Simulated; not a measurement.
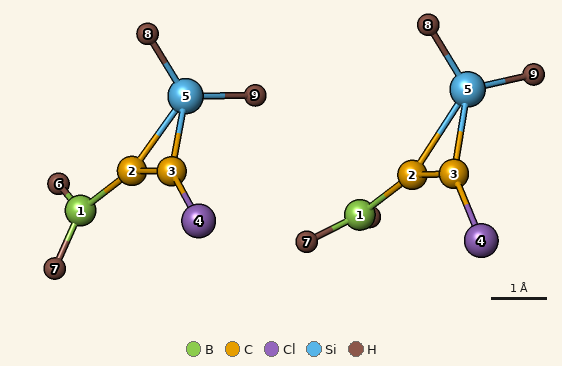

Two geometries of C2H4BClSi, drawn at one scale. One is the start of a relaxation, the other its converged end. The picture is a ball-and-stick view, seen from a free direction.

Computed with UKS revPBE/STO-3G. Settings: collinear spin; force threshold 0.02 eV/Å; at most 40 steps.

**Which of the two is the end point?**

The right one is the relaxed one. The run prepares the start of a later molecular dynamics calculation, from a guessed geometry. The atom that moves furthest after the best rigid fit is H6 (0.83 Å). By element the largest moves are H 0.83 Å, Cl 0.47 Å, Si 0.13 Å, B 0.11 Å, C 0.09 Å. Near-neighbour distances that change, for instance: C2–Si5 1.719 → 1.894 Å, C3–Si5 1.711 → 1.806 Å, C2–C3 1.445 → 1.361 Å, Si5–H9 1.513 → 1.461 Å. Bond angles that change, for instance: C2–C3–Cl4 147.6° → 134.9°, H8–Si5–H9 125.9° → 114.4°, C2–Si5–H9 114.3° → 122.5°. Among other motions, torsion angles change about B1–C2 by about 50°. Over 22 accepted moves (28 points after the start) the energy falls by 101.4 kJ/mol. Largest force component: 5.9 eV/Å at the start, 0.019 eV/Å at the end. The line search rejected the trial steps at points 3, 11, 13, 19, 25, 27 of the run, counted from 0. The forces were under the threshold at step 8 (counted from 0), but the run went on from there. Cost: 39 s on 1 thread of AMD EPYC 9R45 96-Core Processor (Zen 5), on a shared host, peak memory 0.18 GiB.

Limits of the set-up: STO-3G is a minimal basis, so the numbers are rough.
